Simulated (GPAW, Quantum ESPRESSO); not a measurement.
# Sn K ELNES/XANES of SnSe (Fm-3m) from DFT

Do two independent programs agree on the Sn K edge of SnSe (Fm-3m)? The same cell and functional are run with XSpectra and with GPAW.

Main program and level: Quantum ESPRESSO 7.5; core-hole supercells, plane-wave PAW LDA (first program; GPAW 26.7.0 follows as the second).

## 1. Starting point

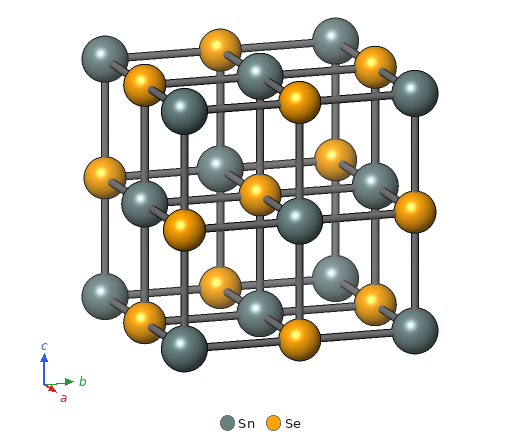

The starting structure, seen slightly off an axis (tin teal, selenium orange). This picture shows the conventional cell, with its axes. Some periodic images of atoms are drawn too.

## 2. The field without a hole (Quantum ESPRESSO)

The ground state comes first: it tells whether the system has a gap, which decides how the excited electron is treated.

The PAW data sets are made with ld1.x, with reconstruction data.

Input file scf.in:

```
&control
   calculation='scf', prefix='x', pseudo_dir='../pp', outdir='tmp', tprnfor=.true.
/
&system
   ibrav=0, nat=2, ntyp=2, nbnd=14
   ecutwfc=47, ecutrho=280
   occupations='smearing', smearing='mv', degauss=0.015
/
&electrons
   conv_thr=2.0e-08, electron_maxstep=120
   mixing_beta=0.5
/
ATOMIC_SPECIES
Sn3 1.0 Sn.lda-dn-kjpaw.UPF
Se 1.0 Se.lda-n-kjpaw.UPF
CELL_PARAMETERS angstrom
  0.00000000 3.01000000 3.01000000
  3.01000000 0.00000000 3.01000000
  3.01000000 3.01000000 0.00000000
ATOMIC_POSITIONS crystal
Sn3  0.00000000 0.00000000 0.00000000
Se   0.50000000 0.50000000 0.50000000
K_POINTS automatic
8 8 8 0 0 0
```

The run is started by

```console
$ OMP_NUM_THREADS=1 mpirun --oversubscribe --bind-to none -np 4 pw.x -nk 4 -in scf.in > scf.out
```

The log of the run:

```text
     [... banner and references ...]
using ibrav=0 with symmetry is DISCOURAGED, use correct ibrav instead

     G-vector sticks info
     --------------------

     Using Slab Decomposition

     bravais-lattice index     =            0
     lattice parameter (alat)  =       8.0442  a.u.
     unit-cell volume          =     368.0663 (a.u.)^3
     number of atoms/cell      =            2
     number of atomic types    =            2
     number of electrons       =        20.00
     number of Kohn-Sham states=           14
     kinetic-energy cutoff     =      47.0000  Ry
     charge density cutoff     =     280.0000  Ry
     scf convergence threshold =      2.0E-08
     mixing beta               =       0.5000
     number of iterations used =            8  plain     mixing
     Exchange-correlation= SLA  PZ   NOGX NOGC
                           (   1   1   0   0   0   0   0)

     celldm(1)=   8.044154  celldm(2)=   0.000000  celldm(3)=   0.000000
     celldm(4)=   0.000000  celldm(5)=   0.000000  celldm(6)=   0.000000

     crystal axes: (cart. coord. in units of alat)
               a(1) = (   0.000000   0.707107   0.707107 )
               a(2) = (   0.707107   0.000000   0.707107 )
               a(3) = (   0.707107   0.707107   0.000000 )

     reciprocal axes: (cart. coord. in units 2 pi/alat)
               b(1) = ( -0.707107  0.707107  0.707107 )
               b(2) = (  0.707107 -0.707107  0.707107 )
               b(3) = (  0.707107  0.707107 -0.707107 )

     PseudoPot. #1 for Sn:     Pseudo is Projector augmented-wave + core cor, Zval = 14.0

     PseudoPot. #2 for Se:     Pseudo is Projector augmented-wave + core cor, Zval =  6.0

     atomic species   valence    mass     pseudopotential
     Sn3              14.00     1.00000     Sn( 1.00)
     Se                6.00     1.00000     Se( 1.00)

     48 Sym. Ops., with inversion, found

   Cartesian axes

     site n.     atom                  positions (alat units)
         1        Sn3    tau(   1) = (   0.0000000   0.0000000   0.0000000  )
         2        Se     tau(   2) = (   0.7071068   0.7071068   0.7071068  )

     number of k points=    29  Marzari-Vanderbilt smearing, width (Ry)=  0.0150
                       cart. coord. in units 2pi/alat
        k(    1) = (   0.0000000   0.0000000   0.0000000), wk =   0.0039062
        k(    2) = (   0.0883883   0.0883883  -0.0883883), wk =   0.0312500
        k(    3) = (   0.1767767   0.1767767  -0.1767767), wk =   0.0312500
        k(    4) = (   0.2651650   0.2651650  -0.2651650), wk =   0.0312500
        k(    5) = (  -0.3535534  -0.3535534   0.3535534), wk =   0.0156250
[...]
k(   27) = (   0.0000000  -0.3535534   0.5303301), wk =   0.0937500
        k(   28) = (  -0.7071068   0.1767767  -0.0000000), wk =   0.0468750
        k(   29) = (  -0.7071068   0.3535534   0.0000000), wk =   0.0234375

     Dense  grid:    29123 G-vectors     FFT dimensions: (  45,  45,  45)

     Smooth grid:    16145 G-vectors     FFT dimensions: (  36,  36,  36)

     Initial potential from superposition of free atoms

     starting charge      19.9988, renormalised to      20.0000
     Starting wfcs are   13 randomized atomic wfcs +    1 random wfcs
     Checking if some PAW data can be deallocated...

     per-process dynamical memory:    29.3 Mb

     Self-consistent Calculation

     iteration #  1     ecut=    47.00 Ry     beta= 0.50
     Davidson diagonalization with overlap
     ethr =  1.00E-02,  avg # of iterations =  4.4

     Threshold (ethr) on eigenvalues was too large:
     Diagonalizing with lowered threshold

     Davidson diagonalization with overlap
     ethr =  2.45E-04,  avg # of iterations =  1.9

     total energy              =    -614.28683867 Ry
     estimated scf accuracy    <       0.04710953 Ry

     iteration #  2     ecut=    47.00 Ry     beta= 0.50
     Davidson diagonalization with overlap
[...]
total energy              =    -614.29908385 Ry
     estimated scf accuracy    <       0.00000003 Ry

     iteration #  7     ecut=    47.00 Ry     beta= 0.50
     Davidson diagonalization with overlap
     ethr =  1.63E-10,  avg # of iterations =  2.0

     End of self-consistent calculation

          k = 0.0000 0.0000 0.0000 (  1989 PWs)   bands (ev):

   -13.7270 -13.7270 -13.7259 -13.7259 -13.7259  -6.1584   2.5040   5.5813
     5.5813   5.5813  11.9714  11.9714  11.9714  13.6190

          k = 0.0884 0.0884-0.0884 (  2004 PWs)   bands (ev):

   -13.7280 -13.7280 -13.7256 -13.7242 -13.7242  -6.0493   1.9590   5.6011
     5.6011   6.0001  11.1054  11.2567  11.2567  13.5800

          k = 0.1768 0.1768-0.1768 (  1997 PWs)   bands (ev):

   -13.7309 -13.7309 -13.7247 -13.7195 -13.7195  -5.7553   0.9128   5.6691
     5.6691   6.7019   9.8083  10.1141  10.1141  13.8686

          k = 0.2652 0.2652-0.2652 (  2018 PWs)   bands (ev):

   -13.7337 -13.7337 -13.7238 -13.7147 -13.7147  -5.4001  -0.0078   5.7751
     5.7751   7.2766   8.7812   9.2464   9.2464  14.8776

          k =-0.3536-0.3536 0.3536 (  2006 PWs)   bands (ev):

   -13.7349 -13.7349 -13.7234 -13.7127 -13.7127  -5.2257  -0.3858   5.8352
     5.8352   7.6310   8.2500   8.9183   8.9183  15.9243

          k = 0.1768 0.0000 0.0000 (  2021 PWs)   bands (ev):

[...]
k = 0.2652 0.0884-0.0884 (  1998 PWs)   bands (ev):

[...]
k = 0.3536 0.1768-0.1768 (  1992 PWs)   bands (ev):

[...]
k =-0.2652-0.4419 0.4419 (  2002 PWs)   bands (ev):

[...]
k =-0.1768-0.3536 0.3536 (  2006 PWs)   bands (ev):

[...]
k =-0.0884-0.2652 0.2652 (  1996 PWs)   bands (ev):

[...]
k = 0.0000-0.1768 0.1768 (  1985 PWs)   bands (ev):

[...]
k = 0.3536 0.0000 0.0000 (  1996 PWs)   bands (ev):

[...]
k = 0.4419 0.0884-0.0884 (  2009 PWs)   bands (ev):

[...]
k =-0.1768-0.5303 0.5303 (  2002 PWs)   bands (ev):

[...]
k = 0.0000-0.3536 0.3536 (  2005 PWs)   bands (ev):

[...]
k = 0.5303-0.0000 0.0000 (  2004 PWs)   bands (ev):

[...]
k = 0.0000-0.5303 0.5303 (  2003 PWs)   bands (ev):

[...]
k =-0.7071 0.0000 0.0000 (  2044 PWs)   bands (ev):

[...]
k = 0.3536 0.1768 0.0000 (  2000 PWs)   bands (ev):

[...]
k =-0.1768-0.3536 0.5303 (  2010 PWs)   bands (ev):

[...]
k =-0.1768-0.5303 0.7071 (  1996 PWs)   bands (ev):

[...]
k =-0.0884-0.4419 0.6187 (  2005 PWs)   bands (ev):

[...]
k = 0.0000-0.3536 0.5303 (  2004 PWs)   bands (ev):

   -13.7433 -13.7279 -13.7202 -13.7187 -13.7108  -5.0207   0.3582   3.2364
     4.1450   6.8688   8.9621  11.4758  12.3238  14.9395

          k =-0.7071 0.1768-0.0000 (  2012 PWs)   bands (ev):

   -13.7521 -13.7292 -13.7220 -13.7116 -13.7078  -4.9363   1.0734   2.4737
     3.7500   5.2976  11.1891  11.3475  13.2834  13.4116

          k =-0.7071 0.3536 0.0000 (  1984 PWs)   bands (ev):

   -13.7469 -13.7258 -13.7204 -13.7204 -13.7078  -4.9215   0.7230   3.0382
     3.0382   6.9275   9.1421  12.4575  12.4575  14.9144

     the Fermi energy is     8.0300 ev

     WARNING: integrated charge=    20.00192862, expected=    20.00000000

!    total energy              =    -614.29908385 Ry
     total all-electron energy =    -17197.988836 Ry
     estimated scf accuracy    <          1.0E-09 Ry
     smearing contrib. (-TS)   =       0.00002696 Ry
     internal energy E=F+TS    =    -614.29911081 Ry

     The total energy is F=E-TS. E is the sum of the following terms:
     one-electron contribution =     -60.88197774 Ry
     hartree contribution      =      43.92566070 Ry
     xc contribution           =     -53.71913018 Ry
     ewald contribution        =    -109.59445741 Ry
     one-center paw contrib.   =    -434.02920618 Ry

     convergence has been achieved in   7 iterations

     Forces acting on atoms (cartesian axes, Ry/au):

     atom    1 type  1   force =     0.00000000    0.00000000    0.00000000
     atom    2 type  2   force =    -0.00000000   -0.00000000    0.00000000

     Total force =     0.000000     Total SCF correction =     0.000000

     XML data file, charge density, pseudopotentials, collected wavefunctions

=------------------------------------------------------------------------------=
   JOB DONE.
=------------------------------------------------------------------------------=
```

The job ended after 4.5 s (4 MPI ranks of Arm Neoverse V1, shared host; peak memory 0.08 GiB).

Absorbing atoms carry a label of their own (element plus a letter or digit), as the spectrum program needs them as separate species.

On this mesh the highest filled and lowest empty levels lie 0.62 eV apart, but the smearing tails reach them, so the set-up went on as for a metal, with the excited electron kept in a neutral cell.

## 3. Spectrum without a core hole, Sn atom 1 (Quantum ESPRESSO)

Without a hole the spectrum is the empty density of states of the right symmetry on the absorber, weighted by matrix elements. It needs only the small cell and serves as the baseline.

The absorber has 6 Se at 3.01 Å (octahedral, site symmetry m-3m).

Input file xspectra.in:

```
&input_xspectra
   calculation='xanes_dipole', edge='K'
   prefix='x', outdir='tmp', xiabs=1, xe0=8.03
   xonly_plot=.false., x_save_file='xanes.sav'
   xniter=3000, xcheck_conv=20, xerror=0.005
   xcoordcrys=.false., xepsilon(1)=1, xepsilon(2)=0, xepsilon(3)=0
/
&plot
   xnepoint=57, xemin=-10, xemax=70, terminator=.true., cut_occ_states=.true.
   xgamma=4.25
/
&pseudos
   filecore='../Sn.wfc'
/
&cut_occ
   cut_desmooth=0.1, cut_stepl=0.05, cut_stepu=0.05, cut_ierror=1e-5
/
7 7 7 0 0 0
```

The run is started by

```console
$ OMP_NUM_THREADS=1 mpirun --oversubscribe --bind-to none -np 4 xspectra.x -nk 4 -in xspectra.in > xspectra.out
```

The log of the run:

```text
     [... banner and references ...]
Reading input_file

     calculation: xanes_dipole

     xepsilon  [cartesian coordinates]:   1.000000   0.000000   0.000000

     xonly_plot: FALSE
        => complete calculation: Lanczos + spectrum plot

     filecore (core-wavefunction file): ../Sn.wfc

     main plot parameters:
        cut_occ_states: TRUE
        gamma_mode:  constant
        -> using xgamma [eV]:  4.25
        xemin [eV]: -10.00
        xemax [eV]:  70.00
        xnepoint:   57
        xe0 [eV]:   8.030000 (energy zero read in input file)

[...]
x_save_file name:
     ->  xanes.sav
     x_save_file version:  2

     ... End STEP 1 ...

     ... Begin STEP 2 ...

     The spectrum is calculated using the following parameters:
        xe0 [eV]:    8.0300
        the occupied states are elimintate from the spectrum
        xemin [eV]: -10.00
        xemax [eV]:  70.00
        xnepoint:   57
        constant broadening parameter [eV]:    4.250
        Core level energy [eV]: -0.2920E+05
         (from electron binding energy of neutral atoms in X-ray data booklet)

     Cross-section successfully written in xanes.dat

     ... End STEP 2 ...

                                END JOB XSpectra
```

It took 10 s on 4 MPI ranks; peak memory 0.07 GiB.

The Sn K spectrum, Sn atom 1, no core hole (energy from the energy zero of the input (xe0, at the border of filled and empty states); intensity scaled to a mean of 1 over the first 20 eV; the points at xe0, where the cut of filled states can leave a spike, are interpolated):

| E (eV) | intensity |
| --- | --- |
| -2.0 | 0.58 |
| -0.5 | 0.77 |
| 1.0 | 0.95 |
| 2.5 | 1.08 |
| 4.0 | 1.12 |
| 5.5 | 1.07 |
| 7.0 | 1.00 |
| 8.5 | 0.95 |
| 10.0 | 0.94 |
| 11.5 | 0.94 |
| 13.0 | 0.95 |
| 14.5 | 0.96 |
| 16.0 | 0.98 |
| 17.5 | 1.00 |
| 19.0 | 1.00 |
| 20.5 | 1.01 |
| 22.0 | 1.05 |
| 23.5 | 1.10 |
| 25.0 | 1.13 |
| 26.5 | 1.15 |
| 28.0 | 1.13 |
| 29.5 | 1.11 |
| 31.0 | 1.10 |

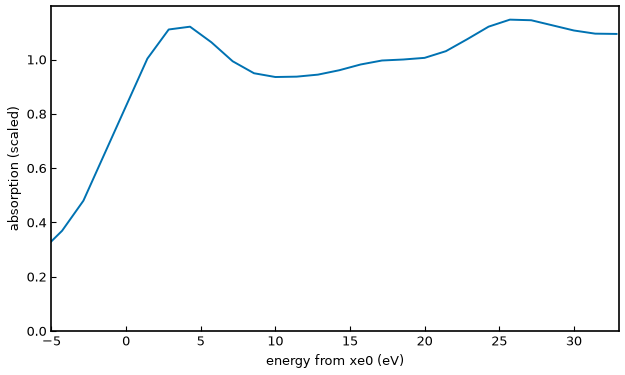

The Sn K edge, Sn atom 1, no core hole: main maxima at 4.3 and 25.7 eV.

Main maxima below 30 eV (height): 4.3 eV (1.12) and 25.7 eV (1.15). A K edge sees empty p states on the absorber.

## 4. Reference energy of the supercell (Quantum ESPRESSO)

The photon energy needs a difference of total energies, so the cell and mesh of the coming hole run are first run without a hole.

Input file scf.in:

```
&control
   calculation='scf', prefix='x', pseudo_dir='../pp', outdir='tmp', tprnfor=.true.
/
&system
   ibrav=0, nat=8, ntyp=2, nbnd=49
   ecutwfc=47, ecutrho=280
   occupations='smearing', smearing='mv', degauss=0.015
/
&electrons
   conv_thr=8.0e-08, electron_maxstep=120
   mixing_beta=0.5
/
ATOMIC_SPECIES
Sn 1.0 Sn.lda-dn-kjpaw.UPF
Se 1.0 Se.lda-n-kjpaw.UPF
CELL_PARAMETERS angstrom
  0.00000000 -6.02000000 0.00000000
  -6.02000000 0.00000000 0.00000000
  0.00000000 0.00000000 -6.02000000
ATOMIC_POSITIONS crystal
Sn   0.00000000 0.00000000 0.00000000
Sn   0.50000000 0.00000000 0.50000000
Sn   0.00000000 0.50000000 0.50000000
Sn   0.50000000 0.50000000 0.00000000
Se   0.50000000 0.50000000 0.50000000
Se   0.00000000 0.50000000 0.00000000
Se   0.50000000 0.00000000 0.00000000
Se   0.00000000 0.00000000 0.50000000
K_POINTS automatic
4 4 4 0 0 0
```

The run is started by

```console
$ OMP_NUM_THREADS=1 mpirun --oversubscribe --bind-to none -np 4 pw.x -nk 4 -in scf.in > scf.out
```

The log of the run:

```text
     [... banner and references ...]
[banner, memory and clock lines left out]
Found identity + ( -0.5000  0.0000 -0.5000) symmetry
     This is a supercell, fractional translations are disabled
     using ibrav=0 with symmetry is DISCOURAGED, use correct ibrav instead

     G-vector sticks info

     bravais-lattice index     =            0
     lattice parameter (alat)  =      11.3762  a.u.
     unit-cell volume          =    1472.2653 (a.u.)^3
[...]
atom    1 type  1   force =    -0.00000000   -0.00000000   -0.00000000
     atom    2 type  1   force =    -0.00000000   -0.00000000   -0.00000000
     atom    3 type  1   force =    -0.00000000   -0.00000000   -0.00000000
[...]
atom    7 type  2   force =    -0.00000000   -0.00000000   -0.00000000
     atom    8 type  2   force =    -0.00000000   -0.00000000   -0.00000000

     Total force =     0.000000     Total SCF correction =     0.000000

     XML data file, charge density, pseudopotentials, collected wavefunctions
[key lines of the parts left out:]
!    total energy              =   -2457.19508327 Ry
the Fermi energy is     7.6587 ev
convergence has been achieved in   8 iterations
```

The job ended after 24 s (4 MPI ranks; peak memory 0.25 GiB; 96 s of CPU time).

Reference energy: -935962.217 eV with the cores included.

## 5. The atom with a core hole (Quantum ESPRESSO)

The final state has one core electron fewer, so a PAW data set is made for an atom with that hole.

Input file Sn.lda-dn-kjpaw-1sch.ld1.in:

```
&input
   title='Sn', zed=50., rel=1, iswitch=3, dft='PZ',
   config='1s1 2s2 2p6 3s2 3p6 3d10 4s2 4p6 5s2 5p3 4d10'
/
&inputp
   file_pseudopw='Sn.lda-dn-kjpaw-1sch.UPF', author='',
   lpaw=.true.,
   pseudotype=3,
   lloc=-1,
   rcloc=1.9,
   which_augfun='PSQ',
   rmatch_augfun_nc=.true.,
   nlcc=.true.,
   new_core_ps=.true.,
   rcore=1.2,
   tm=.true.,
   zval=15,
   lgipaw_reconstruction=.true., use_paw_as_gipaw=.true.
/
6
5S  1  0  2.00  0.00  1.80  2.00  0.0
5S  1  0  0.00  3.00  1.80  2.00  0.0
5P  2  1  3.00  0.00  2.00  2.30  0.0
5P  2  1  0.00  6.00  2.00  2.30  0.0
4D  3  2  10.00  0.00  1.30  1.60  0.0
4D  3  2  0.00  4.50  1.30  1.60  0.0
```

The run is started by

```console
$ ld1.x < Sn.lda-dn-kjpaw-1sch.ld1.in > Sn.lda-dn-kjpaw-1sch.ld1.out
```

The log of the run:

```text
     [... banner and references ...]
PAW data will be used for GIPAW calculation
     --------------------------- All-electron run ----------------------------

     Sn
     scalar relativistic calculation

     atomic number is 50.00
     dft =PZ   lsd =0 sic =0 latt =0  beta=0.20 tr2=1.0E-14
     Exchange-correlation= PZ
                           (   1   1   0   0   0   0   0)
     mesh =1243 r(mesh) = 100.78374 a.u. xmin = -7.00 dx = 0.01250
     1 Ry =  13.60569312 eV, c = 137.03599908

     n l     nl                  e(Ry)          e(Ha)          e(eV)
     1 0     1S 1( 1.00)     -2178.3538     -1089.1769    -29638.0132
     2 0     2S 1( 2.00)      -334.3177      -167.1588     -4548.6235
     2 1     2P 1( 6.00)      -303.5703      -151.7852     -4130.2848
[...]
3 2     3D 1(10.00)       -38.0308       -19.0154      -517.4355
[...]
4 2     4D 1(10.00)        -2.4850        -1.2425       -33.8096

     final scf error:  5.0E-15 reached in  44 iterations

     Etot =  -10190.892875 Ry,   -5095.446438 Ha, -138654.161107 eV

     Ekin =   10562.472968 Ry,    5281.236484 Ha,  143709.765818 eV
     Encl =  -25145.689150 Ry,  -12572.844575 Ha, -342124.529940 eV
     Eh   =    4680.620857 Ry,    2340.310429 Ha,   63683.091009 eV
     Exc  =    -288.297550 Ry,    -144.148775 Ha,   -3922.487994 eV

     normalization and overlap integrals

     s(1S/1S) =  1.000000  <r> =   0.0289  <r2> =    0.0011  r(max) =   0.0188
     s(1S/2S) = -0.013463
     s(1S/3S) = -0.005650
     s(1S/4S) = -0.002550
[...]
s(2S/2S) =  1.000000  <r> =   0.1238  <r2> =    0.0181  r(max) =   0.1054
[...]
s(2P/2P) =  1.000000  <r> =   0.1074  <r2> =    0.0141  r(max) =   0.0832
[...]
Encl =  -25145.689150 Ry,  -12572.844575 Ha, -342124.529940 eV
     Eh   =    4680.620857 Ry,    2340.310429 Ha,   63683.091009 eV
     Exc  =    -288.297550 Ry,    -144.148775 Ha,   -3922.487994 eV

     normalization and overlap integrals

[...]
s(3S/5S) = -0.000336
[...]
s(3P/5P) = -0.000227
     s(3D/3D) =  1.000000  <r> =   0.3054  <r2> =    0.1106  r(max) =   0.2436
     s(3D/4D) = -0.000575
     s(4S/4S) =  1.000000  <r> =   0.7959  <r2> =    0.7170  r(max) =   0.7229
     s(4S/5S) = -0.000211
     s(4P/4P) =  1.000000  <r> =   0.8533  <r2> =    0.8320  r(max) =   0.7599
     s(4P/5P) = -0.000141
     s(5S/5S) =  1.000000  <r> =   2.2326  <r2> =    5.6810  r(max) =   1.8926
     s(5P/5P) =  1.000000  <r> =   2.9023  <r2> =    9.8115  r(max) =   2.3408
     s(4D/4D) =  1.000000  <r> =   1.0300  <r2> =    1.2551  r(max) =   0.8504

     ------------------------ End of All-electron run ------------------------

     ---------------------- Testing the pseudopotential ----------------------

     Sn
     scalar relativistic calculation

     atomic number is 50.00   valence charge is 15.00
     dft = SLA  PZ   NOGX NOGC   lsd =0 sic =0 latt =0  beta=0.20 tr2=1.0E-14
     mesh =1243 r(mesh) = 100.78374 xmin = -7.00 dx = 0.01250

     n l     nl             e AE (Ry)        e PS (Ry)    De AE-PS (Ry)
     1 0     5S   1( 2.00)       -0.94713       -0.94713        0.00000
     2 1     5P   1( 3.00)       -0.36885       -0.36886        0.00000
     3 2     4D   1(10.00)       -2.48496       -2.48496        0.00000

     eps = 5.3E-15  iter =  3

     Etot =  -10190.892875 Ry,   -5095.446438 Ha, -138654.161107 eV
     Etotps =  -423.811402 Ry,    -211.905701 Ha,   -5766.247881 eV

     Ekin =     296.539723 Ry,     148.269862 Ha,    4034.628475 eV
     Encl =    -572.611841 Ry,    -286.305921 Ha,   -7790.780992 eV
     Ehrt =     140.558260 Ry,      70.279130 Ha,    1912.392556 eV
     Ecxc =    -288.297545 Ry,    -144.148772 Ha,   -3922.487920 eV
     (Ecc =     -23.285519 Ry,     -11.642759 Ha,    -316.815620 eV)

     ---------------------- End of pseudopotential test ----------------------
```

The job ended after 0.88 s (1 MPI rank; peak memory 0.13 GiB).

Removing the core electron and adding it to the valence shell costs the free atom 29290.9 eV.

[end of part 1 of 4]

[Banner, clock and machine lines of the logs are left out without a mark of their own.]

[Logs are printed without paths, hosts, clocks, repeated set-up lines and the standing remarks that a program may print on its own settings, such as how far it seeks lower states.]

[Hosts, paths, dates, database ids (printed as entryN), source tags and the programs' standing remarks are cut or masked in the printed files.]

[Lists of maxima count a maximum above −3 eV only where it reaches 4 % of the highest in the window and stands out from its surroundings by 2 % of it (1.5 % where it reaches 55 %); shoulders and weaker maxima are passed over, and of the rest the first, up to two pre-edge ones and the few strongest are named.]
